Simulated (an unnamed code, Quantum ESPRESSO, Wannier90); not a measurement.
# Ballistic channels from Wannier functions: straight B chain, spacing 1.55 Å, part 4 of 6

Aim: a Wannier model and the conductance steps that follow from it, for this wire: straight B chain, spacing 1.55 Å.

Quantum ESPRESSO 7.5 and Wannier90 3.1.0; plane-wave DFT, PBE, GBRV ultrasoft pseudopotentials; cross-check by the unnamed code with PAW datasets.

So far. Step 2 (Self-consistent run): The run needed 10 iterations to bring the estimated error under 1e-07 Ry. Step 6 (Wannier functions and transport, with dis_win_max − E_F …): The outer window must hold at least num_wann states at every k: widen it, with enough bands computed to fill it.

### Step 9. Localisation, bands and conductance

Level of this step: maximally localised Wannier functions and ballistic conductance; plane-wave DFT, PBE, GBRV ultrasoft pseudopotentials (Wannier90).

After disentangling and localising, transport_mode = bulk builds principal layers from hoppings within dist_cutoff and counts open channels.

Contents of wan.win:

```
num_wann = 4
num_bands = 25
num_iter = 200
num_print_cycles = 20
conv_tol = 1e-8
conv_window = 5
guiding_centres = true
dis_num_iter = 1500
dis_conv_tol = 1e-8
dis_win_min = -25.6784
dis_win_max = 15.3216
dis_froz_max = -3.1784
search_shells = 120
fermi_energy = -4.6784

transport = true
transport_mode = bulk
one_dim_axis = z
dist_cutoff = 18.5
dist_cutoff_mode = one_dim
tran_win_min = -4.0
tran_win_max = 2.0
tran_energy_step = 0.02

bands_plot = true
bands_num_points = 96
begin kpoint_path
G 0.0 0.0 0.0 Z 0.0 0.0 0.5
end kpoint_path

begin projections
B:s;p
end projections

begin unit_cell_cart
ang
  8.0000000000 0.0000000000 0.0000000000
  0.0000000000 8.0000000000 0.0000000000
  0.0000000000 0.0000000000 1.5500000000
end unit_cell_cart

begin atoms_frac
  B  0.0000000000 0.0000000000 0.0000000000
end atoms_frac

mp_grid = 1 1 24
begin kpoints
  0.0 0.0 0.0000000000
  0.0 0.0 0.0416666667
  0.0 0.0 0.0833333333
  0.0 0.0 0.1250000000
  0.0 0.0 0.1666666667
  0.0 0.0 0.2083333333
  0.0 0.0 0.2500000000
  0.0 0.0 0.2916666667
  0.0 0.0 0.3333333333
  0.0 0.0 0.3750000000
  0.0 0.0 0.4166666667
  0.0 0.0 0.4583333333
  0.0 0.0 0.5000000000
  0.0 0.0 0.5416666667
  0.0 0.0 0.5833333333
  0.0 0.0 0.6250000000
  0.0 0.0 0.6666666667
  0.0 0.0 0.7083333333
  0.0 0.0 0.7500000000
  0.0 0.0 0.7916666667
  0.0 0.0 0.8333333333
  0.0 0.0 0.8750000000
  0.0 0.0 0.9166666667
  0.0 0.0 0.9583333333
end kpoints
```

Command:

```console
$ OMP_NUM_THREADS=1 wannier90.x wan > wan.run.log
```

The log of the run:

```text
[banner, memory and clock lines left out]
+---------------------------------------------------+
             |                                                   |
             |                   WANNIER90                       |
             |                                                   |
             +---------------------------------------------------+
             |                                                   |
             |        Welcome to the Maximally-Localized         |
             |        Generalized Wannier Functions code         |
             |                             |
             |                                                   |
             |                                                   |
             |  Wannier90 Developer Group:                       |
             |    Giovanni Pizzi    (EPFL)                       |
             |    Valerio Vitale    (Cambridge)                  |
             |    David Vanderbilt  (Rutgers University)         |
             |    Nicola Marzari    (EPFL)                       |
             |    Ivo Souza         (Universidad del Pais Vasco) |
             |    Arash A. Mostofi  (Imperial College London)    |
             |    Jonathan R. Yates (University of Oxford)       |
             |                                                   |
             |  For the full list of Wannier90 3.x authors,      |
             |  please check the code documentation and the      |
             |  README on the GitHub page of the code            |
             |                                                   |
             |                                                   |
             |                                                   |
             |  [ref] "Wannier90 as a community code:            |
             |        new features and applications",            |
             |        165902 (2020).                             |
             |            |
             |                                                   |
             |  in any publications arising from the use of      |
             |                                                   |
             |  [ref] "Maximally Localized Generalised Wannier   |
             |         Functions for Composite Energy Bands"     |
             |         N. Marzari and D. Vanderbilt              |
             |         Phys. Rev. B 56 12847 (1997)              |
             |                                                   |
             |  [ref] "Maximally Localized Wannier Functions     |
             |         for Entangled Energy Bands"               |
             |         I. Souza, N. Marzari and D. Vanderbilt    |
             |         Phys. Rev. B 65 035109 (2001)             |
             |                                                   |
             |                                                   |
             | Copyright (c) 1996-2020                           |
             |        The Wannier90 Developer Group and          |
             |        individual contributors                    |
             |                                                   |
             |      Release: 3.1.0        5th March    2020      |
             |                                                   |
             | This program is free software; you can            |
             | redistribute it and/or modify it under the terms  |
             | of the GNU General Public License as published by |
             | the Free Software Foundation; either version 2 of |
             | the License, or (at your option) any later version|
             |                                                   |
             | This program is distributed in the hope that it   |
             | will be useful, but WITHOUT ANY WARRANTY; without |
             | even the implied warranty of MERCHANTABILITY or   |
             | FITNESS FOR A PARTICULAR PURPOSE. See the GNU     |
             | General Public License for more details.          |
             |                                                   |
             | You should have received a copy of the GNU General|
             | Public License along with this program; if not,   |
             | write to the Free Software Foundation, Inc.,      |
             | 675 Mass Ave, Cambridge, MA 02139, USA.           |
             |                                                   |
             +---------------------------------------------------+
             +---------------------------------------------------+

 ******************************************************************************
 * -> Using CODATA 2006 constant values                                       *
 *    (                      *
 * -> Using Bohr value from CODATA                                            *
 ******************************************************************************

 Running in serial (with parallel executable)

                                    ------
                                    SYSTEM
                                    ------

                              Lattice Vectors (Ang)
                    a_1     8.000000   0.000000   0.000000
                    a_2     0.000000   8.000000   0.000000
                    a_3     0.000000   0.000000   1.550000

                   Unit Cell Volume:      99.20000  (Ang^3)

                        Reciprocal-Space Vectors (Ang^-1)
                    b_1     0.785398   0.000000   0.000000
                    b_2     0.000000   0.785398   0.000000
                    b_3     0.000000   0.000000   4.053668

 *----------------------------------------------------------------------------*
 |   Site       Fractional Coordinate          Cartesian Coordinate (Ang)     |
 +----------------------------------------------------------------------------+
 | B    1   0.00000   0.00000   0.00000   |    0.00000   0.00000   0.00000    |
 *----------------------------------------------------------------------------*
                                ------------
                                K-POINT GRID
                                ------------

             Grid size =  1 x  1 x 24      Total points =   24

 *---------------------------------- MAIN ------------------------------------*
 |  Number of Wannier Functions               :                 4             |
 |  Number of Objective Wannier Functions     :                 4             |
 |  Number of input Bloch states              :                25             |
 |  Output verbosity (1=low, 5=high)          :                 1             |
[...]
WF centre and spread    4  ( -0.003413, -0.619305, -0.000149 )     1.00714423
  Sum of centres and spreads ( -0.016388,  0.638131,  0.774912 )     4.72258493

     40    -0.206E-02     0.1155271365        4.7225849251       2.10  <-- CONV
        O_D=      0.1918717 O_OD=      0.8457850 O_TOT=      4.7225849 <-- SPRD
 Delta: O_D=  0.2063293E-03 O_OD= -0.2271241E-02 O_TOT= -0.2064911E-02 <-- DLTA
 Cycle:     60
[...]
Sum of centres and spreads ( -0.014835,  0.642782,  0.775001 )     4.71427847

     60    -0.567E-04     0.0194043349        4.7142784646       2.11  <-- CONV
        O_D=      0.1960198 O_OD=      0.8333304 O_TOT=      4.7142785 <-- SPRD
 Delta: O_D=  0.2810050E-03 O_OD= -0.3377219E-03 O_TOT= -0.5671699E-04 <-- DLTA
 Cycle:     80
[...]
Sum of centres and spreads ( -0.012696,  0.645068,  0.774997 )     4.71349942

     80    -0.375E-04     0.0150261065        4.7134994219       2.12  <-- CONV
        O_D=      0.1977043 O_OD=      0.8308668 O_TOT=      4.7134994 <-- SPRD
 Delta: O_D= -0.5099128E-05 O_OD= -0.3238834E-04 O_TOT= -0.3748747E-04 <-- DLTA
 Cycle:    100
[...]
Sum of centres and spreads ( -0.009520,  0.645402,  0.774996 )     4.71249732

    100    -0.661E-04     0.0194006859        4.7124973175       2.13  <-- CONV
        O_D=      0.1979418 O_OD=      0.8296272 O_TOT=      4.7124973 <-- SPRD
 Delta: O_D=  0.1214289E-04 O_OD= -0.7820408E-04 O_TOT= -0.6606119E-04 <-- DLTA

 Writing checkpoint file wan.chk... done

 Cycle:    120
[...]
Sum of centres and spreads ( -0.005061,  0.645367,  0.775007 )     4.71060913

    120    -0.120E-03     0.0259718220        4.7106091287       2.14  <-- CONV
        O_D=      0.1980107 O_OD=      0.8276701 O_TOT=      4.7106091 <-- SPRD
 Delta: O_D=  0.9031081E-04 O_OD= -0.2103438E-03 O_TOT= -0.1200330E-03 <-- DLTA
 Cycle:    140
[...]
Sum of centres and spreads ( -0.000355,  0.645291,  0.774996 )     4.70731979

    140    -0.211E-03     0.0356423489        4.7073197905       2.15  <-- CONV
        O_D=      0.1976422 O_OD=      0.8247493 O_TOT=      4.7073198 <-- SPRD
 Delta: O_D= -0.1157267E-03 O_OD= -0.9540675E-04 O_TOT= -0.2111335E-03 <-- DLTA
 Cycle:    160
[...]
Sum of centres and spreads (  0.004741,  0.645200,  0.774994 )     4.70233980

    160    -0.293E-03     0.0411015773        4.7023398018       2.16  <-- CONV
        O_D=      0.1971913 O_OD=      0.8202202 O_TOT=      4.7023398 <-- SPRD
 Delta: O_D=  0.1946337E-04 O_OD= -0.3129097E-03 O_TOT= -0.2934463E-03 <-- DLTA
 Cycle:    180
[...]
Sum of centres and spreads (  0.009248,  0.645122,  0.775008 )     4.69579498

    180    -0.328E-03     0.0436121138        4.6957949742       2.17  <-- CONV
        O_D=      0.1967171 O_OD=      0.8141496 O_TOT=      4.6957950 <-- SPRD
 Delta: O_D=  0.1776970E-03 O_OD= -0.5059904E-03 O_TOT= -0.3282933E-03 <-- DLTA
 Cycle:    200
  WF centre and spread    1  ( -0.116983,  1.048953, -0.000011 )     1.56444981
  WF centre and spread    2  ( -0.048701,  0.212530,  0.775008 )     0.98381772
  WF centre and spread    3  (  0.328995, -0.020743,  0.000000 )     1.14643214
  WF centre and spread    4  ( -0.151746, -0.595623, -0.000002 )     0.99430039
  Sum of centres and spreads (  0.011565,  0.645116,  0.774996 )     4.68900006

    200    -0.334E-03     0.0448037013        4.6890000601       2.18  <-- CONV
        O_D=      0.1951733 O_OD=      0.8088985 O_TOT=      4.6890001 <-- SPRD
 Delta: O_D= -0.2031352E-03 O_OD= -0.1313079E-03 O_TOT= -0.3344431E-03 <-- DLTA

 Writing checkpoint file wan.chk... done

 Final State
  WF centre and spread    1  ( -0.116983,  1.048953, -0.000011 )     1.56444981
  WF centre and spread    2  ( -0.048701,  0.212530,  0.775008 )     0.98381772
  WF centre and spread    3  (  0.328995, -0.020743,  0.000000 )     1.14643214
  WF centre and spread    4  ( -0.151746, -0.595623, -0.000002 )     0.99430039
  Sum of centres and spreads (  0.011565,  0.645116,  0.774996 )     4.68900006

         Spreads (Ang^2)       Omega I      =     3.684928289
        ================       Omega D      =     0.195173266
                               Omega OD     =     0.808898506
    Final Spread (Ang^2)       Omega Total  =     4.689000060

 Writing checkpoint file wan.chk... done

 *---------------------------------------------------------------------------*
 |                               PLOTTING                                    |
 *---------------------------------------------------------------------------*

 Translated centres
    translation centre in fractional coordinate:  0.000000  0.000000  0.000000
  WF centre     1  ( -0.116983,  1.048953, -0.000011 )
  WF centre     2  ( -0.048701,  0.212530, -0.774992 )
  WF centre     3  (  0.328995, -0.020743,  0.000000 )
  WF centre     4  ( -0.151746, -0.595623, -0.000002 )

 Calculating interpolated band-structure

 *---------------------------------------------------------------------------*
 |                              TRANSPORT                                    |
 *---------------------------------------------------------------------------*

 Calculation of Quantum Conductance and DoS: bulk mode

 Maximum imaginary part of the real-space Hamiltonian:     0.085260

     Maximum real part of the real-space Hamiltonian at each lattice point
            Lattice point R           Max |H_ij(R)|
                 -13                     0.000000
                 -12                     0.001465
                 -11                     0.001352
                 -10                     0.000780
                  -9                     0.001821
                  -8                     0.002476
                  -7                     0.004830
                  -6                     0.012639
                  -5                     0.025842
                  -4                     0.069671
                  -3                     0.139130
                  -2                     0.755074
                  -1                     3.561172
                   0                     5.590353
                   1                     3.561172
                   2                     0.755074
[...]
6                     0.012639
                   7                     0.004830
                   8                     0.002476
                   9                     0.001821
                  10                     0.000780
                  11                     0.001352
                  12                     0.001465
                  13                     0.000000

 Number of unit cells inside the principal layer:    12
 Number of Wannier Functions inside the principal layer:    48

 Calculating quantum conductance and density of states... done

 All done: wannier90 exiting
[key lines of the parts left out:]
|  Fermi energy (eV)                         :            -4.678             |
```

On 1 MPI rank of Intel Xeon Platinum 8488C (Sapphire Rapids), shared host.

Read from the output:

```
lead channels at the Fermi level, one spin                                        : 2.000
total spread                                                                      : 4.689 Å²
gauge-invariant spread                                                            : 3.685 Å²
largest misfit to plane-wave levels between mesh points, inside the frozen window : 0.006674 eV
```

Per spin. Quantum conductance of the perfect wire, open channels against energy, zero at the Fermi level:

```
energy (eV)  quantum conductance of the perfect wire, open channels
    -4.0000                                                       1
    -3.7600                                                       1
    -3.5000                                                       1
    -3.2600                                                       1
    -3.0000                                                       1
    -2.7600                                                   1.000
    -2.5000                                                  2.5e-7
    -2.2600                                                       0
    -2.0000                                                       0
    -1.7600                                                       0
    -1.5000                                                       0
    -1.2600                                                       0
    -1.0200                                                  1.2e-7
    -0.7600                                                       2
    -0.5000                                                       2
    -0.2600                                                       2
     0.0000                                                       2
     0.2400                                                       2
     0.5000                                                       2
     0.7400                                                       2
     1.0000                                                       2
     1.2400                                                       2
     1.5000                                                       2
     1.7400                                                       2
     2.0000                                                       2
```

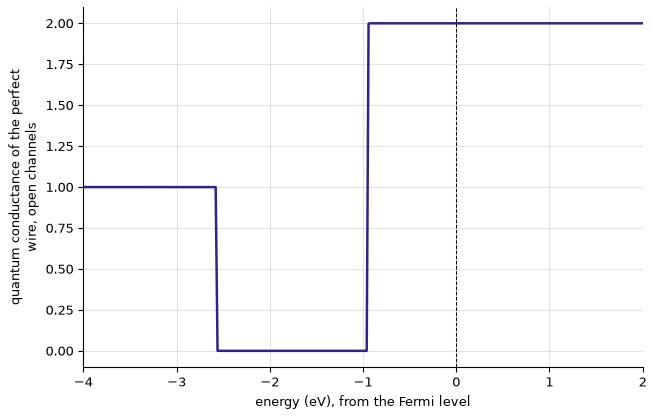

Quantum conductance of the perfect wire, open channels against energy.

Wannier functions:

```
no.    x (Å)     y (Å)     z (Å)  spread (Å²)
  1   -0.117     1.049  -1.10e-5        1.564
  2  -0.0487    0.2125     0.775       0.9838
  3    0.329  -0.02074         0        1.146
  4  -0.1517   -0.5956  -2.00e-6       0.9943
```

The electronic bands at the labelled points (eV, zero at the Fermi level; # counts the bands kept):

```
point     #1     #2     #3     #4
    Γ  -8.13  -0.95  -0.95   8.87
    Z  -2.57   8.96  11.07  11.07
```

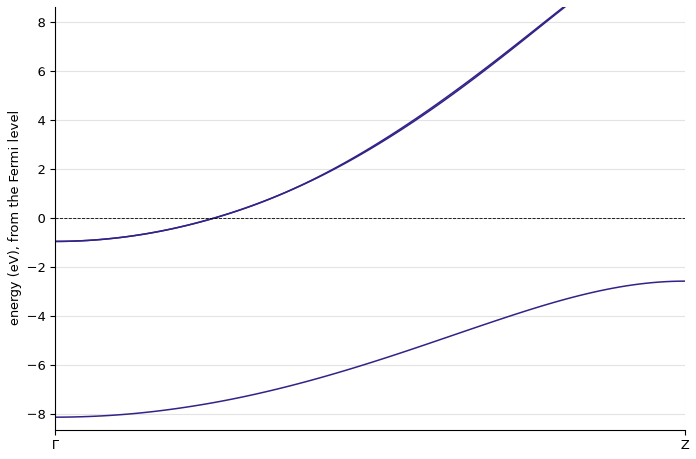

Electronic bands along the path.

Bands and channels are those of the Wannier model: bands that were not projected, and all outside the frozen window, are missing or only approximate.

Disentanglement stopped at its cap on iterations, so these spreads are not final.

### Step 10. Neighbour list from wannier90 -pp, with dist_cutoff = 1.86

A sensitivity test on the input.

wan_w.win, as its differences from the input of step 9:

```diff
@@ -18,3 +18,3 @@
 one_dim_axis = z
-dist_cutoff = 18.5
+dist_cutoff = 1.86
 dist_cutoff_mode = one_dim
```

Command:

```console
$ OMP_NUM_THREADS=1 wannier90.x -pp wan_w > wan_w.pp.log
```

### Step 11. Overlaps and projections

The follow-up step for that run.

Contents of wan_w.p2w.in:

```
&inputpp
  prefix = 'nscf'
  outdir = './out'
  seedname = 'wan_w'
  write_mmn = .true.
  write_amn = .true.
  write_unk = .false.
/
```

Command:

```console
$ OMP_NUM_THREADS=1 mpirun -n 4 pw2wannier90.x -in wan_w.p2w.in > wan_w.p2w.out
```

Hardware: 4 MPI ranks.

(Continued in part 5 of 6.)

[Logs are printed without paths, hosts, clocks, repeated set-up lines and the standing remarks that a program may print on its own settings, such as how far it seeks lower states.]

[Hosts, paths, dates, database ids (printed as entryN), source tags and the programs' standing remarks are cut or masked in the printed files.]

[Maps of the electrostatic potential energy from the unnamed code leave out the sawtooth potential of an applied field or a dipole correction, so their vacuum need not be flat; planar profiles and work functions include it.]
